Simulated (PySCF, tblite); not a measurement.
# C6H4F2: protonation, part 4 of 4

tblite 0.8.0 and PySCF 2.14.0. Atoms count from 0.

## (26) Protonation: wB97X-D3(BJ)/def2-TZVP

This step combines the energies above: geometries from PBE0-D3(BJ)/def2-SVP, zero-point and thermal terms from PBE0-D3(BJ)/def2-SVP.

What the job is given:

```
{"job": {"kind": "pa", "geom": {"xc": "PBE0", "basis": "def2-SVP", "d3": "d3bj", "grid": 1}, "hess": 1, "level": {"xc": "wB97X", "basis": "def2-TZVP", "d3": "d3bj", "solvents": ["water", "water"]}}, "charge": 0, "multiplicity": 1}
F      1.765308    -2.013710    -0.095182
C      0.873299    -1.031972    -0.046986
C     -0.482054    -1.310600     0.053217
C     -1.399702    -0.260803     0.098945
C     -0.955465     1.059050     0.048318
C      0.408288     1.336011    -0.052364
C      1.318043     0.289774    -0.102680
F      2.619749     0.527217    -0.210381
H     -0.797159    -2.355001     0.091013
H     -2.466404    -0.480435     0.173056
H     -1.671125     1.882518     0.084603
H      0.787723     2.358603    -0.094793
```

Output (the driver's rows laid out field by field):

```text
protonation site by site, wB97X-D3(BJ)/def2-TZVP // PBE0-D3(BJ)/def2-SVP

row 1
  formula                 C6H5F2
  charge                  1
  multiplicity            1
  smiles                  FC1=CCC=CC1=[F+]
  kept                    yes
  pieces                  1
  point_group             Cs
  atom                    3
  element                 C
  electronic              772.47
  enthalpy                750.81
  free_energy             722.97
  solution                water 951.04
  share_gas               0.9961
  share_solution          water 0.9914

row 2
  formula                 C6H5F2
  charge                  1
  multiplicity            1
  smiles                  FC1=CC=CCC1=[F+]
  kept                    yes
  pieces                  1
  point_group             Cs
  atom                    2
  element                 C
  electronic              758.67
  enthalpy                736.79
  free_energy             709.21
  solution                water 939.28
  share_gas               0.00387
  share_solution          water 0.008629

row 3
  formula                 C6H5F2
  charge                  1
  multiplicity            1
  smiles                  F[C@@H]1C=CC=CC1=[F+]
  kept                    yes
  pieces                  1
  point_group             C1
  atom                    1
  element                 C
  electronic              723.23
  enthalpy                700.25
  free_energy             671.7
  solution                water 903.08
  share_gas               1.038e-09
  share_solution          water 3.927e-09
```

It took 32 min on 1 thread of Arm Neoverse V2, shared host; peak memory 1.4 GiB.

Energy given off on adding a proton (kJ/mol, gas phase, 298 K for the thermal columns):

| site | product | electronic | enthalpy | free energy |
| --- | --- | --- | --- | --- |
| C3 | FC1=CCC=CC1=[F+] | 772.5 | 750.8 | 723.0 |
| C2 | FC1=CC=CCC1=[F+] | 758.7 | 736.8 | 709.2 |
| C1 | F[C@@H]1C=CC=CC1=[F+] | 723.2 | 700.2 | 671.7 |

Free energies in a continuum (kJ/mol, same sign; the bare proton is left unsolvated, so these are no solution acidities or basicities): water: C3 951.0, C2 939.3, C1 903.1.

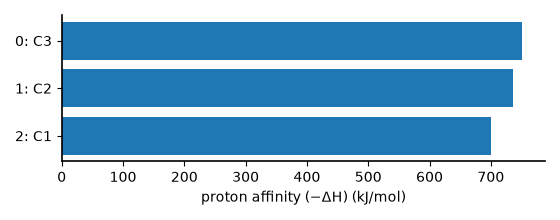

Energy given off on adding a proton, as enthalpies.

## (27) Single point (C6H4F2): wB97X-D3(BJ)/6-311+G**

Geometry: PBE0-D3(BJ)/def2-SVP.

The job, as its differences from that of step 26:

```diff
@@ -1,2 +1,2 @@
-{"job": {"kind": "pa", "geom": {"xc": "PBE0", "basis": "def2-SVP", "d3": "d3bj", "grid": 1}, "hess": 1, "level": {"xc": "wB97X", "basis": "def2-TZVP", "d3": "d3bj", "solvents": ["water", "water"]}}, "charge": 0, "multiplicity": 1}
+{"job": {"kind": "sp", "xc": "wB97X", "basis": "6-311+G**", "d3": "d3bj", "grid": 2}, "charge": 0, "multiplicity": 1}
 F      1.765308    -2.013710    -0.095182
```

What it wrote:

```text
coarse grid: 11168 points
cycle   1  E = -430.8625607899  dE =  1.854e+00  |g| = 6.897e-01  |ddm| = 6.287e+00
cycle   2  E = -430.8674779317  dE = -4.917e-03  |g| = 7.540e-01  |ddm| = 5.386e+00
cycle   3  E = -430.9540231519  dE = -8.655e-02  |g| = 5.866e-02  |ddm| = 2.541e+00
cycle   4  E = -430.9547089342  dE = -6.858e-04  |g| = 2.094e-02  |ddm| = 2.340e-01
cycle   5  E = -430.9548015164  dE = -9.258e-05  |g| = 9.272e-03  |ddm| = 6.058e-02
cycle   6  E = -430.9548215025  dE = -1.999e-05  |g| = 1.111e-03  |ddm| = 1.711e-02
cycle   7  E = -430.9548222995  dE = -7.970e-07  |g| = 8.273e-04  |ddm| = 6.210e-03
final grid: 111944 points
cycle   8  E = -430.9530627594  dE = -5.357e-05  |g| = 6.174e-03  |ddm| = 9.759e-02
cycle   9  E = -430.9530628011  dE = -4.170e-08  |g| = 6.107e-03  |ddm| = 2.187e-02
cycle  10  E = -430.9530674953  dE = -4.694e-06  |g| = 5.263e-04  |ddm| = 1.378e-02
cycle  11  E = -430.9530675462  dE = -5.090e-08  |g| = 1.635e-04  |ddm| = 1.238e-03
cycle  12  E = -430.9530675550  dE = -8.805e-09  |g| = 3.687e-05  |ddm| = 6.948e-04
converged SCF energy = -430.9530675550
```

It took 9.6 s on 1 thread of Arm Neoverse V2, shared host; peak memory 0.94 GiB.

## (28) Single point (C6H5F2+, FC1=CCC=CC1=[F+]): wB97X-D3(BJ)/6-311+G**

Geometry: PBE0-D3(BJ)/def2-SVP.

What the job is given:

```
{"job": {"kind": "sp", "xc": "wB97X", "basis": "6-311+G**", "d3": "d3bj", "grid": 2}, "charge": 1, "multiplicity": 1}
F      1.930057    -1.834971     0.398948
C      0.965936    -0.986744     0.171115
C     -0.282932    -1.362919    -0.216836
C     -1.322225    -0.357543    -0.456941
C     -0.962760     1.048887    -0.265036
C      0.293883     1.414807     0.124653
C      1.248820     0.400853     0.339622
F      2.434885     0.723197     0.704698
H     -0.507553    -2.425955    -0.348639
H     -2.220749    -0.592504     0.158898
H     -1.728704     1.810388    -0.441291
H      0.593456     2.454487     0.276721
H     -1.748221    -0.492519    -1.477539
```

What it wrote:

```text
coarse grid: 11792 points
cycle   1  E = -431.1123712729  dE =  2.246e+00  |g| = 7.888e-01  |ddm| = 6.048e+00
cycle   2  E = -431.1232593462  dE = -1.089e-02  |g| = 8.832e-01  |ddm| = 5.250e+00
cycle   3  E = -431.2458499972  dE = -1.226e-01  |g| = 9.505e-02  |ddm| = 2.443e+00
cycle   4  E = -431.2471856580  dE = -1.336e-03  |g| = 3.059e-02  |ddm| = 2.783e-01
cycle   5  E = -431.2473825716  dE = -1.969e-04  |g| = 1.072e-02  |ddm| = 1.024e-01
cycle   6  E = -431.2474081571  dE = -2.559e-05  |g| = 2.792e-03  |ddm| = 2.652e-02
cycle   7  E = -431.2474109071  dE = -2.750e-06  |g| = 1.160e-03  |ddm| = 9.574e-03
final grid: 117320 points
cycle   8  E = -431.2437476429  dE = -5.322e-05  |g| = 7.652e-03  |ddm| = 7.502e-02
cycle   9  E = -431.2437461856  dE =  1.457e-06  |g| = 8.284e-03  |ddm| = 1.561e-02
cycle  10  E = -431.2437550743  dE = -8.889e-06  |g| = 5.072e-04  |ddm| = 1.482e-02
cycle  11  E = -431.2437551338  dE = -5.950e-08  |g| = 1.748e-04  |ddm| = 1.382e-03
cycle  12  E = -431.2437551447  dE = -1.094e-08  |g| = 5.030e-05  |ddm| = 6.287e-04
cycle  13  E = -431.2437551461  dE = -1.414e-09  |g| = 2.817e-05  |ddm| = 1.565e-04
converged SCF energy = -431.2437551461
```

It took 13 s on 1 thread of Arm Neoverse V2, shared host; peak memory 0.97 GiB.

## (29) Single point (C₆H₅F₂+, FC1=CC=CCC1=[F+]): wB97X-D3(BJ)/6-311+G**

Geometry: PBE0-D3(BJ)/def2-SVP.

What the job is given:

```
{"job": {"kind": "sp", "xc": "wB97X", "basis": "6-311+G**", "d3": "d3bj", "grid": 2}, "charge": 1, "multiplicity": 1}
F      1.790456    -1.798141     0.863048
C      0.949180    -0.918442     0.450024
C     -0.474335    -1.164077     0.676282
C     -1.406899    -0.140044     0.189805
C     -0.947641     0.982238    -0.438220
C      0.445292     1.157802    -0.622818
C      1.391419     0.229119    -0.189110
F      2.667116     0.425165    -0.376488
H     -0.737816    -2.160197     0.253705
H     -2.476438    -0.305469     0.348743
H     -1.634663     1.748763    -0.801879
H      0.824978     2.054528    -1.126014
H     -0.634810    -1.342392     1.764158
```

What it wrote:

```text
coarse grid: 11792 points
cycle   1  E = -431.1018845904  dE =  2.245e+00  |g| = 7.943e-01  |ddm| = 5.840e+00
cycle   2  E = -431.1087106803  dE = -6.826e-03  |g| = 9.058e-01  |ddm| = 5.328e+00
cycle   3  E = -431.2402622759  dE = -1.316e-01  |g| = 9.091e-02  |ddm| = 2.414e+00
cycle   4  E = -431.2416079405  dE = -1.346e-03  |g| = 2.891e-02  |ddm| = 3.025e-01
cycle   5  E = -431.2418276172  dE = -2.197e-04  |g| = 1.187e-02  |ddm| = 1.042e-01
cycle   6  E = -431.2418680859  dE = -4.047e-05  |g| = 3.103e-03  |ddm| = 2.845e-02
cycle   7  E = -431.2418772459  dE = -9.160e-06  |g| = 2.035e-03  |ddm| = 1.370e-02
final grid: 117320 points
cycle   8  E = -431.2388759273  dE = -5.668e-05  |g| = 7.502e-03  |ddm| = 6.875e-02
cycle   9  E = -431.2388749358  dE =  9.916e-07  |g| = 8.170e-03  |ddm| = 2.063e-02
cycle  10  E = -431.2388837751  dE = -8.839e-06  |g| = 5.394e-04  |ddm| = 1.469e-02
cycle  11  E = -431.2388839309  dE = -1.558e-07  |g| = 2.352e-04  |ddm| = 1.575e-03
cycle  12  E = -431.2388839815  dE = -5.051e-08  |g| = 1.176e-04  |ddm| = 8.692e-04
cycle  13  E = -431.2388839975  dE = -1.603e-08  |g| = 4.621e-05  |ddm| = 5.520e-04
cycle  14  E = -431.2388839992  dE = -1.686e-09  |g| = 1.897e-05  |ddm| = 1.671e-04
converged SCF energy = -431.2388839992
```

Run time: 14 s. Hardware: 1 thread of Arm Neoverse V2, shared host; peak memory 0.95 GiB.

## (30) Single point (C₆H₅F₂+, F[C@@H]1C=CC=CC1=[F+]): wB97X-D3(BJ)/6-311+G**

Geometry: PBE0-D3(BJ)/def2-SVP.

What the job is given:

```
{"job": {"kind": "sp", "xc": "wB97X", "basis": "6-311+G**", "d3": "d3bj", "grid": 2}, "charge": 1, "multiplicity": 1}
F      1.418111    -2.168107    -0.567973
C      0.816988    -1.150681     0.051217
C     -0.643244    -1.264757     0.231802
C     -1.399606    -0.139571     0.370752
C     -0.803079     1.134297     0.167287
C      0.538879     1.314271    -0.176935
C      1.314523     0.187112    -0.346235
F      2.526676     0.246850    -0.753541
H     -1.050393    -2.274939     0.342951
H     -2.467150    -0.206348     0.589095
H     -1.433797     2.024792     0.258469
H      0.957089     2.302005    -0.384377
H      1.133565    -1.133523     1.141342
```

What it wrote:

```text
coarse grid: 11792 points
cycle   1  E = -431.0741836228  dE =  2.212e+00  |g| = 8.380e-01  |ddm| = 4.013e+00
cycle   2  E = -431.0818062595  dE = -7.623e-03  |g| = 9.551e-01  |ddm| = 3.492e+00
cycle   3  E = -431.2270412992  dE = -1.452e-01  |g| = 9.378e-02  |ddm| = 1.449e+00
cycle   4  E = -431.2284288061  dE = -1.388e-03  |g| = 3.304e-02  |ddm| = 2.655e-01
cycle   5  E = -431.2286680607  dE = -2.393e-04  |g| = 1.080e-02  |ddm| = 1.353e-01
cycle   6  E = -431.2286974264  dE = -2.937e-05  |g| = 3.284e-03  |ddm| = 2.902e-02
cycle   7  E = -431.2287025739  dE = -5.147e-06  |g| = 1.533e-03  |ddm| = 1.157e-02
final grid: 117320 points
cycle   8  E = -431.2258544256  dE = -5.419e-05  |g| = 7.479e-03  |ddm| = 6.701e-02
cycle   9  E = -431.2258534025  dE =  1.023e-06  |g| = 8.029e-03  |ddm| = 1.293e-02
cycle  10  E = -431.2258617484  dE = -8.346e-06  |g| = 5.352e-04  |ddm| = 8.548e-03
cycle  11  E = -431.2258618424  dE = -9.394e-08  |g| = 1.959e-04  |ddm| = 1.677e-03
cycle  12  E = -431.2258618657  dE = -2.338e-08  |g| = 6.805e-05  |ddm| = 6.537e-04
cycle  13  E = -431.2258618715  dE = -5.810e-09  |g| = 3.976e-05  |ddm| = 3.959e-04
converged SCF energy = -431.2258618715
```

Wall time 13 s (1 thread of Arm Neoverse V2, shared host); peak memory 0.96 GiB.

## (31) Protonation: wB97X-D3(BJ)/6-311+G**

This step combines the energies above: geometries from PBE0-D3(BJ)/def2-SVP, zero-point and thermal terms from PBE0-D3(BJ)/def2-SVP.

What the job is given:

```
{"job": {"kind": "pa", "geom": {"xc": "PBE0", "basis": "def2-SVP", "d3": "d3bj", "grid": 1}, "hess": 1, "level": {"xc": "wB97X", "basis": "6-311+G**", "d3": "d3bj"}}, "charge": 0, "multiplicity": 1}
F      1.765308    -2.013710    -0.095182
C      0.873299    -1.031972    -0.046986
C     -0.482054    -1.310600     0.053217
C     -1.399702    -0.260803     0.098945
C     -0.955465     1.059050     0.048318
C      0.408288     1.336011    -0.052364
C      1.318043     0.289774    -0.102680
F      2.619749     0.527217    -0.210381
H     -0.797159    -2.355001     0.091013
H     -2.466404    -0.480435     0.173056
H     -1.671125     1.882518     0.084603
H      0.787723     2.358603    -0.094793
```

Output (the driver's rows laid out field by field):

```text
protonation site by site, wB97X-D3(BJ)/6-311+G** // PBE0-D3(BJ)/def2-SVP

row 1
  formula                 C6H5F2
  charge                  1
  multiplicity            1
  smiles                  FC1=CCC=CC1=[F+]
  kept                    yes
  pieces                  1
  point_group             Cs
  atom                    3
  element                 C
  electronic              763.2
  enthalpy                741.54
  free_energy             713.7
  share_gas               0.9942

row 2
  formula                 C6H5F2
  charge                  1
  multiplicity            1
  smiles                  FC1=CC=CCC1=[F+]
  kept                    yes
  pieces                  1
  point_group             Cs
  atom                    2
  element                 C
  electronic              750.41
  enthalpy                728.53
  free_energy             700.95
  share_gas               0.005805

row 3
  formula                 C6H5F2
  charge                  1
  multiplicity            1
  smiles                  F[C@@H]1C=CC=CC1=[F+]
  kept                    yes
  pieces                  1
  point_group             C1
  atom                    1
  element                 C
  electronic              716.22
  enthalpy                693.24
  free_energy             664.69
  share_gas               2.578e-09
```

Run time: 50 s. Hardware: 1 thread of Arm Neoverse V2, shared host; peak memory 0.96 GiB.

Energy given off on adding a proton (kJ/mol, gas phase, 298 K for the thermal columns):

| site | product | electronic | enthalpy | free energy |
| --- | --- | --- | --- | --- |
| C3 | FC1=CCC=CC1=[F+] | 763.2 | 741.5 | 713.7 |
| C2 | FC1=CC=CCC1=[F+] | 750.4 | 728.5 | 701.0 |
| C1 | F[C@@H]1C=CC=CC1=[F+] | 716.2 | 693.2 | 664.7 |

## (32) Summary of results

What follows sums up all 4 parts.

| quantity | value |
| --- | --- |
| strongest single infrared mode (GFN2-xTB) | 1486 cm⁻¹, 170 km/mol |
| zero-point energy (GFN2-xTB) | 51.1 kcal/mol |
| point group | C2v |
| rotational constants (main isotopes) | 3.28, 2.23, 1.33 GHz |
| surface potential, least and greatest | -0.75 V and 1.18 V |
| proton affinity (−ΔH), C3 (wB97X-D3(BJ)/def2-TZVP) | 750.8 kJ/mol |
| proton affinity (−ΔH), C2 (wB97X-D3(BJ)/def2-TZVP) | 736.8 kJ/mol |
| proton affinity (−ΔH), C1 (wB97X-D3(BJ)/def2-TZVP) | 700.2 kJ/mol |
| proton affinity (−ΔH), C3 (wB97X-D3(BJ)/6-311+G**) | 741.5 kJ/mol |
| proton affinity (−ΔH), C2 (wB97X-D3(BJ)/6-311+G**) | 728.5 kJ/mol |

In words: No mode is imaginary among the 30: a minimum at this level. The strongest single mode, at 1486 cm⁻¹, is spread over many atoms; the largest shares are those of C1, C6. GFN2-xTB is a fitted tight-binding method: band positions and strengths are rough. Its intensities can rank the bands wrongly. Relaxing lowered the energy by 0.039 eV in 4 steps; the close pair that moved most is F0–C1, from 1.344 to 1.327 Å (PBE0/def2-SVP). At wB97X-D3(BJ)/def2-TZVP the proton affinity (−ΔH) runs from 700.2 kJ/mol (C1) to 750.8 kJ/mol (C3). At wB97X-D3(BJ)/6-311+G** the proton affinity (−ΔH) runs from 693.2 kJ/mol (C1) to 741.5 kJ/mol (C3).
